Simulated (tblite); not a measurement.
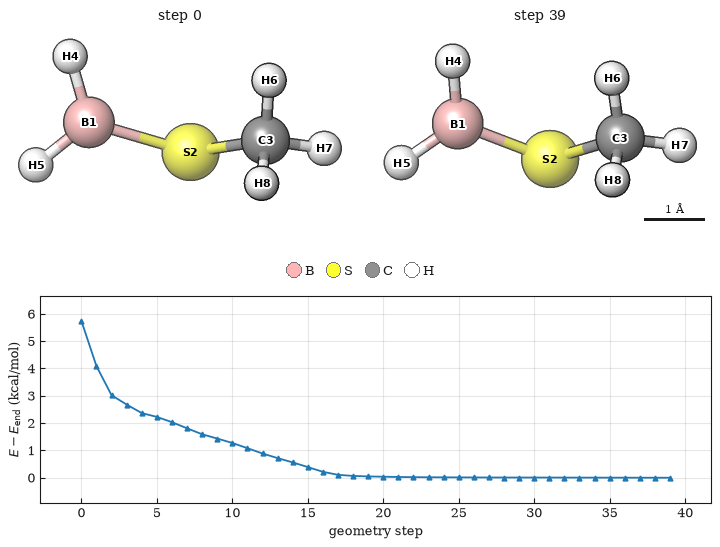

First and last geometry of a relaxation of CH$_{5}$BS (charge +1, multiplicity 2), with the history of the run. Style: ball-and-stick. Shown at a tilt.

Computed with tblite 0.8.0, GFN2-xTB geometry optimisation, gas phase. 

What do the curves and the structures tell?

It converged. The energy falls by 5.74 kcal/mol in 39 geometry steps. The atom that moves furthest after the best rigid fit is H4 (0.44 Å). Largest moves by element: H 0.44 Å, B 0.16 Å, S 0.15 Å, C 0.10 Å. Near-neighbour distances that change, for instance: B1–S2 1.876 → 1.780 Å, C3–H7 1.123 → 1.088 Å, C3–H6 1.109 → 1.088 Å, S2–C3 1.781 → 1.799 Å. Among the angles between lasting bonds that change: B1–S2–C3 114.1° → 105.0°, H6–C3–H7 104.5° → 111.3°, H4–B1–H5 114.5° → 120.2°. The run took 0.29 s on 1 thread of Intel(R) Xeon(R) Processor @ 2.70GHz, on a shared host.
